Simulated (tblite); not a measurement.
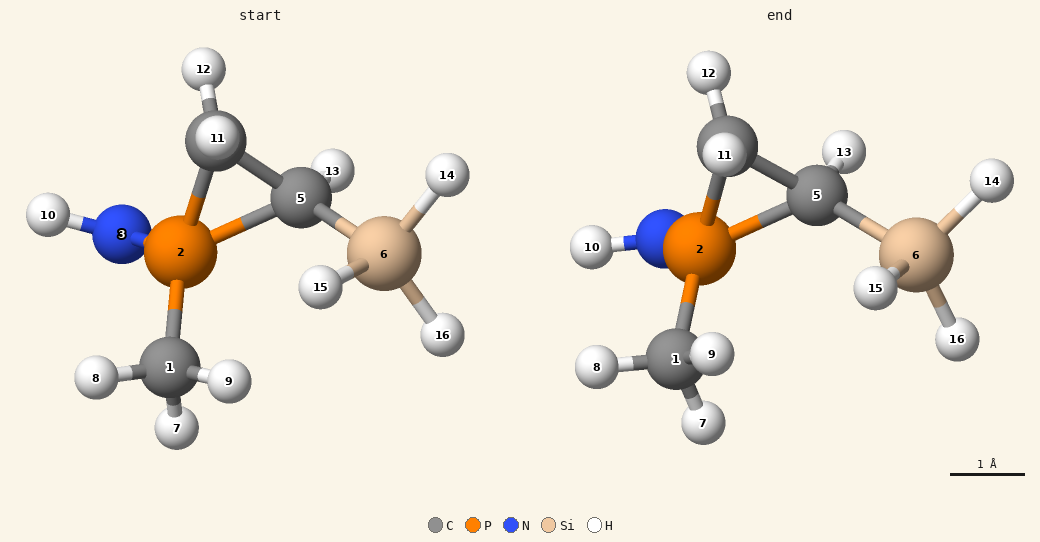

The structure of C3H10NPSi before (left) and after (right) a relaxation, at one scale.

A ball-and-stick model, seen at a tilt.

Method: tblite, GFN2-xTB geometry optimisation, gas phase. 

**Summarise the run.**

The largest move after the best rigid fit is that of an H atom, 0.71 Å. Largest moves by element: H 0.71 Å, N 0.39 Å, C 0.25 Å, Si 0.20 Å, P 0.07 Å. Near-neighbour distances that change, for instance: C–P 1.804 → 1.844 Å, C–C 1.531 → 1.564 Å, H–N 1.043 → 1.012 Å, C–H 1.120 → 1.090 Å. Bond angles that change, for instance: C–P–C 121.3° → 108.4°, N–P–C 113.9° → 125.3°, P–C–Si 117.3° → 125.7°. Among other motions, torsion angles change about N–P by about 25°. The energy falls by 12.5 kcal/mol in 102 geometry steps.

The GFN2-xTB geometry optimisation behind this (16 atoms in its input) took 0.64 s (wall time) on one thread of Arm Neoverse V1, with a peak memory of 0.24 GiB. The host was shared with other jobs, which can slow a run.
